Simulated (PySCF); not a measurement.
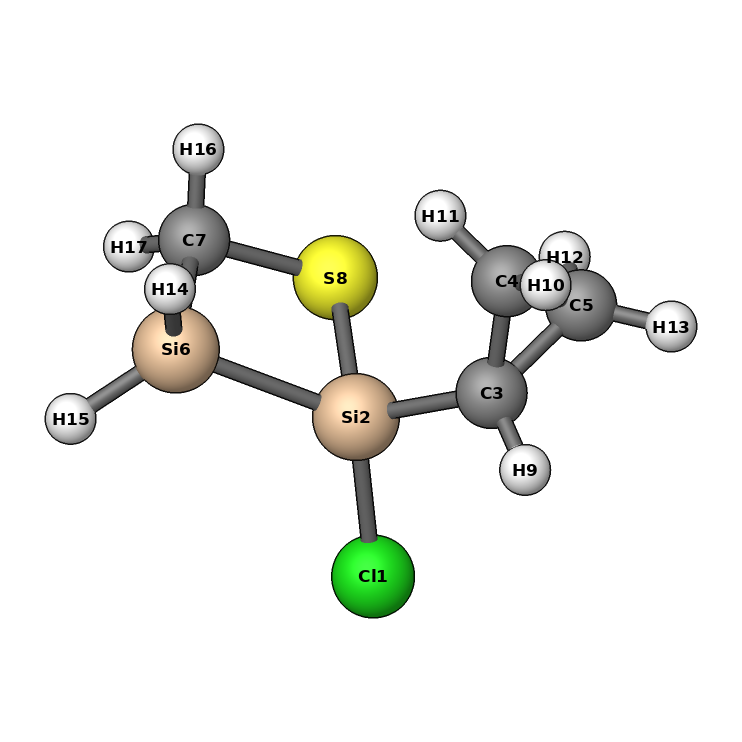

The computed structure is the end point of a GFN2-xTB optimisation. No frequency run is at hand to confirm it as a minimum. Method: GIAO PBE0/pcSseg-1 NMR shielding, non-relativistic, gas phase (PySCF 2.14.0). Principal shieldings σ11 ≤ σ22 ≤ σ33, span Ω = σ33 − σ11, skew κ = 3(σiso − σ22)/Ω.

Give the shielding tensors of the Cl atoms.

```json
{"atom": "Cl1", "σ11": "768.0", "σ22": "864.8", "σ33": "935.4", "σiso": "856.1", "Ω": "167.4", "κ": "−0.16"}
```

Shieldings and span in ppm.

The geometry is semi-empirical. Around Si such bond lengths and angles can be off by a tenth of an ångström or more and by several degrees, and values that hang on the shape move with them.

The PBE0/pcSseg-1 NMR shielding run behind this (17 atoms in its input) took 3.7 min of wall time on one thread of Intel Xeon at 2.5 GHz, with a peak memory of 0.94 GiB. The host was shared with other jobs.
